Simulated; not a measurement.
# Calculations on BH$_{2}$OCl$_{3}$

**1. Relaxation**

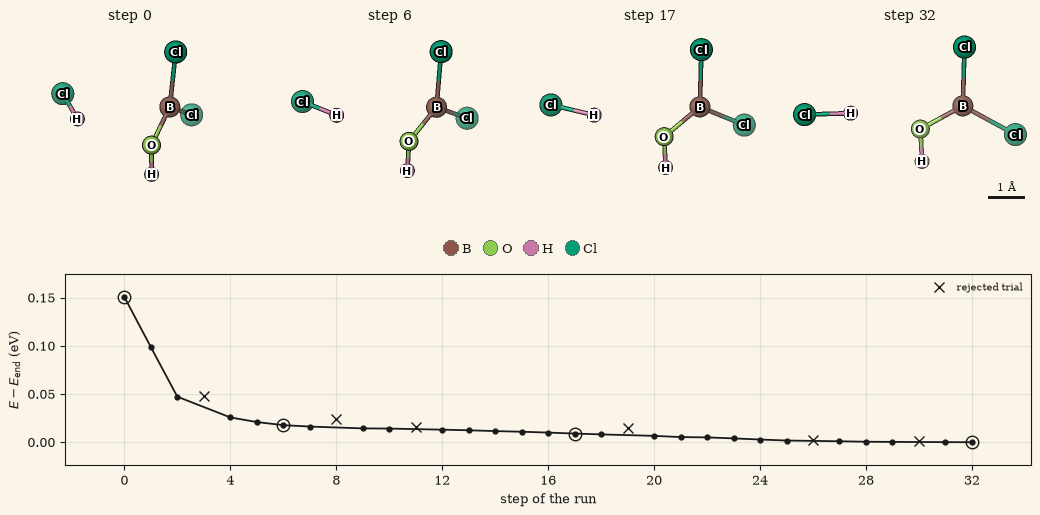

Frames of a relaxation of BH2OCl3, marked on the history of the run. Style: ball-and-stick. Shown face on.

The run was meant to prepare an end point of a later path (reaction) calculation, from a guessed geometry; whether the relaxed structure still is that end point isn't judged here.

The calculation used RKS B3LYP/def2-SVP. Settings: no spin polarisation; force threshold 0.03 eV/Å; at most 50 steps.

### Describe the path.

The atom that moves furthest after the best rigid fit is a Cl atom (1.66 Å). Largest moves by element: Cl 1.66 Å, O 0.99 Å, H 0.79 Å, B 0.38 Å. Among the contacts that change: Cl–H 1.332 → 1.297 Å, B–O 1.378 → 1.351 Å. The energy falls by 0.151 eV in 26 accepted moves (32 points after the start). Largest force component: 0.94 eV/Å at the start, 0.028 eV/Å at the end. The line search rejected the trial steps at points 3, 8, 11, 19, 26, 30 of the run, counted from 0. The forces were under the threshold at step 9 (counted from 0), but the run went on from there. From step 0 to 6: a Cl atom moves most (0.65 Å), energy −0.133 eV. From step 6 to 17: a Cl atom moves most (0.60 Å), energy −0.009 eV. From step 17 to 32: a Cl atom moves most (0.67 Å), energy −0.009 eV.

```
step  E − E(0), eV  largest force component, eV/Å      note
   0        0.0000                         0.9381          
   1       -0.0520                         0.7520          
   2       -0.1035                         0.5481          
   3       -0.1023                         1.3201  rejected
   4       -0.1250                         0.0713          
   5       -0.1298                         0.1868          
   6       -0.1330                         0.0844          
   7       -0.1345                         0.0840          
   8       -0.1265                         0.6475  rejected
   9       -0.1364                         0.0245          
  10       -0.1366                         0.1882          
  11       -0.1354                         0.1842  rejected
  12       -0.1377                         0.0478          
  13       -0.1384                         0.0125          
  15       -0.1399                         0.1647          
  16       -0.1407                         0.1137          
  17       -0.1417                         0.1820          
  18       -0.1426                         0.1175          
  19       -0.1364                         0.4216  rejected
  20       -0.1442                         0.1106          
  22       -0.1457                         0.1608          
  23       -0.1468                         0.0754          
  24       -0.1480                         0.0127          
  25       -0.1490                         0.0793          
  26       -0.1481                         0.2005  rejected
  27       -0.1498                         0.0349          
  29       -0.1504                         0.0445          
  30       -0.1498                         0.1018  rejected
  31       -0.1507                         0.0323          
  32       -0.1508                         0.0278
```

Limits of the set-up: the start holds two separate molecules, 2.2 Å apart at their closest, whose relative position is a soft coordinate and is computed without a dispersion correction.

**2. Relaxation**

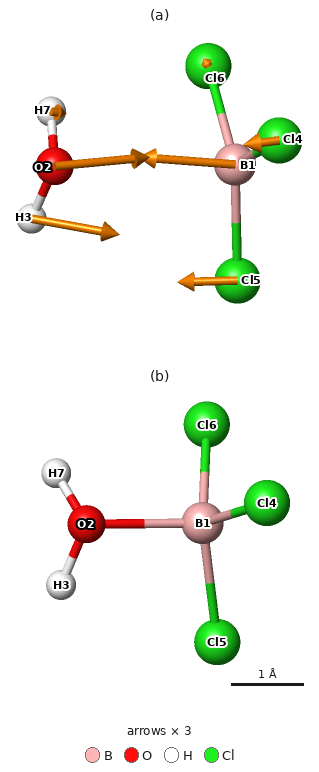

The structure of BH2OCl3 before (top) and after (bottom) a relaxation, at one scale. The orange arrows give the displacements, magnified 3 times.

A ball-and-stick model, seen face on.

The run was meant to prepare an end point of a later path (reaction) calculation, from a guessed geometry; whether the relaxed structure still is that end point isn't judged here.

Theory: RKS B3LYP/def2-SVP. Set-up: no spin polarisation; force threshold 0.03 eV/Å; at most 50 steps.

> Describe what moved and what it gained.

O2 moves most after the best rigid fit: 0.47 Å. By element the largest moves are O 0.47 Å, B 0.46 Å, H 0.43 Å, Cl 0.28 Å. Near-neighbour distances that change, for instance: B1–O2 2.605 → 1.678 Å, B1–Cl5 1.751 → 1.835 Å, B1–Cl4 1.739 → 1.800 Å, B1–Cl6 1.827 → 1.836 Å. New bonds form, among them: B1–O2 (2.61 → 1.68 Å). Among the angles between lasting bonds that change: Cl4–B1–Cl5 120.9° → 115.4°, H3–O2–H7 102.9° → 107.9°, Cl4–B1–Cl6 119.9° → 115.3°. After 8 accepted moves (9 points after the start) the energy has fallen by 6.01 kcal/mol. The largest force component goes from 0.86 to 0.019 eV/Å. The line search rejected the trial step at point 1 of the run, counted from 0. The run took 27 s on 2 threads of Arm Neoverse V1, on a shared host, peak memory 0.2 GiB.

Limits of the set-up: the start holds two separate molecules, 2.6 Å apart at their closest, whose relative position is a soft coordinate and is computed without a dispersion correction.

**3. Path**

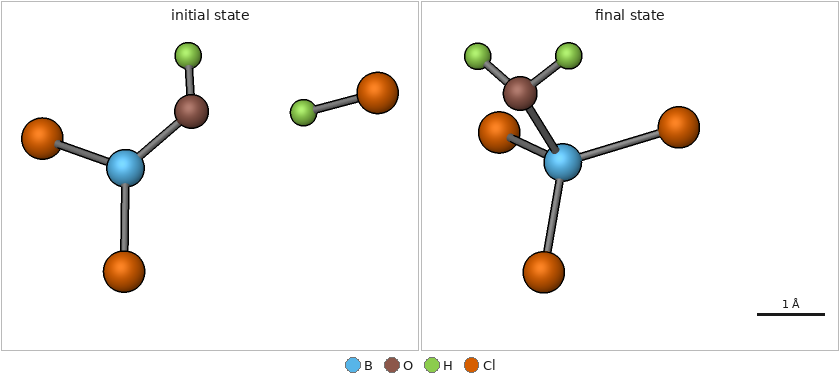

The two relaxed end points of a path for BH2OCl3. The picture is a ball-and-stick view, seen at a tilt.

These are results of an electronic-structure code, RKS B3LYP/def2-SVP, not measurements.

Set-up: 7 movable images; climbing image; force threshold 0.05 eV/Å; iteration limit 60.

Start:
```xyz
7

B    -0.1933   -0.5091   -0.1833
O    -0.3525    0.3383    0.8569
H    -1.1777    0.2102    1.3473
Cl    1.2635   -0.3804   -1.1509
Cl   -1.4279   -1.7224   -0.5561
Cl    1.0254    2.9466    2.3766
H     0.6654    1.9242    1.6640
```

End:
```xyz
7

B     0.1200    0.4783    0.0025
O     0.0663    0.0137    1.6141
H    -0.8230   -0.3625    1.7602
Cl    1.5408   -0.3677   -0.7089
Cl   -1.5182   -0.0898   -0.5995
Cl    0.2821    2.3013    0.1466
H     0.1349    0.8339    2.1395
```

> What barrier does the band find between them, and by what path?

Forward barrier 1.14 eV, backward barrier 0.68 eV, with image 6 at the top; the reaction energy is +0.46 eV. Breaking: Cl6–H7 (1.30 → 1.56 at the top → 2.48 Å). Forming: B1–Cl6 (4.47 → 2.26 at the top → 1.84 Å), O2–H7 (2.05 → 1.23 at the top → 0.98 Å). The band converged in 25 iterations. The largest component of the band force went from 29 to 0.046 eV/Å. The climbing image converged on the top of the path. Its vibrational analysis gives one imaginary mode (1047i cm⁻¹), as a transition state must have.

Energies of the converged images:

```
image  path (Å)  E (eV)
    0      0.00   0.000
    1      0.63   0.004
    2      1.26   0.010
    3      1.89   0.015
    4      2.53   0.040
    5      3.16   0.285
    6      3.79   1.139
    7      4.23   0.654
    8      4.67   0.457
```

The geometry at the top of the path:

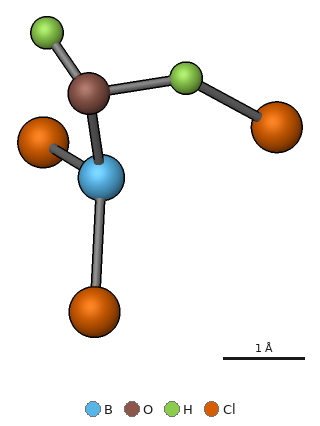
